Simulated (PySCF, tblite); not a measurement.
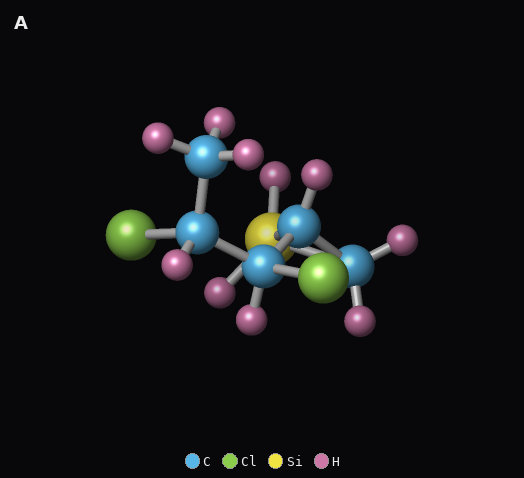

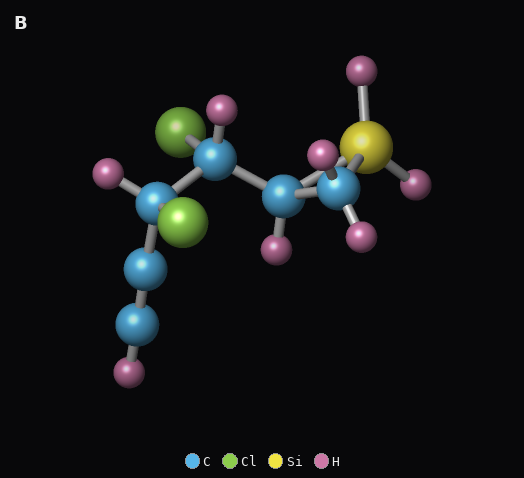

Two related species, optimised with GFN2-xTB; properties computed with PySCF 2.14.0. Both: charge 0, singlet.

Question. Identify both.

Answer. A is C5H10Cl2Si (C[C@@H](Cl)[C@H](Cl)[C@H]1C[SiH2]1), B is C6H8Cl2Si (C#C[C@@H](Cl)[C@H](Cl)[C@@H]1C[SiH2]1).

Compare them. With PBE0/pcSseg-1: dipole moment (D), HOMO–LUMO gap (eV), HOMO energy (Kohn–Sham orbital) (eV), shielding of Si (ppm), Hirshfeld charge of Si (e), IAO charge of Si (e). With GFN2-xTB: mean Si–C length (Å), mean Si–H length (Å).

```
                            quantity      A      B
                   dipole moment (D)   1.13   1.14
                  HOMO–LUMO gap (eV)   6.93   6.59
HOMO energy (Kohn–Sham orbital) (eV)  −7.02  −7.11
               shielding of Si (ppm)  478.0  498.1
          Hirshfeld charge of Si (e)   0.30   0.31
                IAO charge of Si (e)   0.65   0.63
                mean Si–C length (Å)  1.890  1.887
                mean Si–H length (Å)  1.449  1.449
```

Each is one conformer, and GFN2-xTB frequency runs at these geometries show minima.

The geometry is semi-empirical. Around Si such bond lengths and angles can be off by a tenth of an ångström or more and by several degrees, and values that hang on the shape move with them.

Wall time of the runs with 17 to 18 atoms in the input: PBE0/pcSseg-1 NMR shielding in PySCF (2 runs), 72 to 81 s each. They ran on one thread of Arm Neoverse N1. Each time covers all that its run computed. The hosts were shared with other jobs.
